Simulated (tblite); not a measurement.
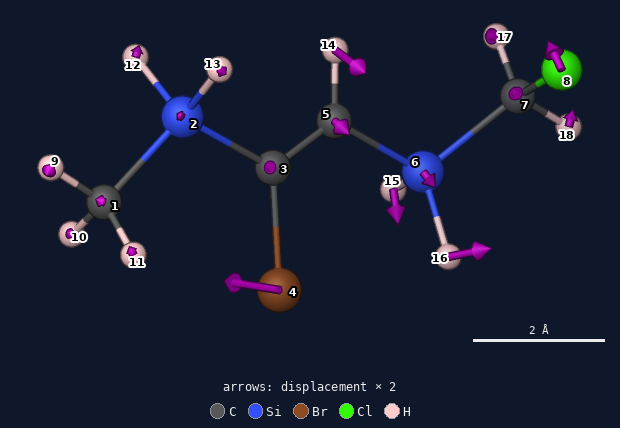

A relaxation of C4H10BrClSi2. The starting structure is drawn; purple arrows show the displacements, magnified 2 times. The two geometries are superimposed by the best rigid fit.

A ball-and-stick model, seen at a tilt.

Theory: tblite, GFN2-xTB geometry optimisation, gas phase. 

Describe the change and its energy.

Answer. The energy falls by 34.0 kJ/mol in 81 geometry steps. The largest move after the best rigid fit is that of Br4, 0.66 Å. By element the largest moves are Br 0.66 Å, H 0.51 Å, Cl 0.29 Å, C 0.20 Å, Si 0.16 Å. Some distances before and after: Br4–Si6 3.177 → 3.299 Å, C1–Si2 1.850 → 1.891 Å, Si2–C3 1.866 → 1.906 Å, C1–H11 1.122 → 1.087 Å. Bond angles that change, for instance: C3–C5–H14 122.1° → 115.9°, H15–Si6–H16 105.6° → 111.7°, Si2–C1–H9 106.1° → 110.8°. Among other motions, groups turn about C5–Si6 by about 25°. The run took 0.76 s on 1 thread of Arm Neoverse V2, with other jobs on the host.
